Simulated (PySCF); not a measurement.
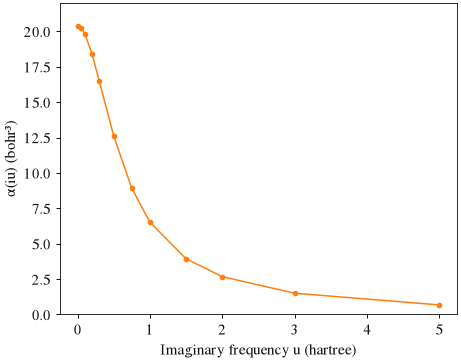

Dipole polarisability at imaginary frequency of an atom or ion with 86 electrons in the configuration [Rn]. Coupled response at the TPSS level; PySCF, aug-cc-pwCVTZ-X2C, spin-free X2C-1e, unrestricted single determinants, no spin-orbit coupling.

> Which species is it, and what does the curve give?

Fr⁺. The static dipole polarisability is 20.4 bohr³; α(iu) falls to half of it near u = 0.65 hartree. The Casimir–Polder integral gives C₆ = 209 hartree bohr⁶ for two such species.

Timing: the PySCF run behind this took 48 s of wall time on 2 threads of Arm Neoverse V2. The host was shared, so the time is rough. Work shared with other runs, such as the integrals, isn't counted.
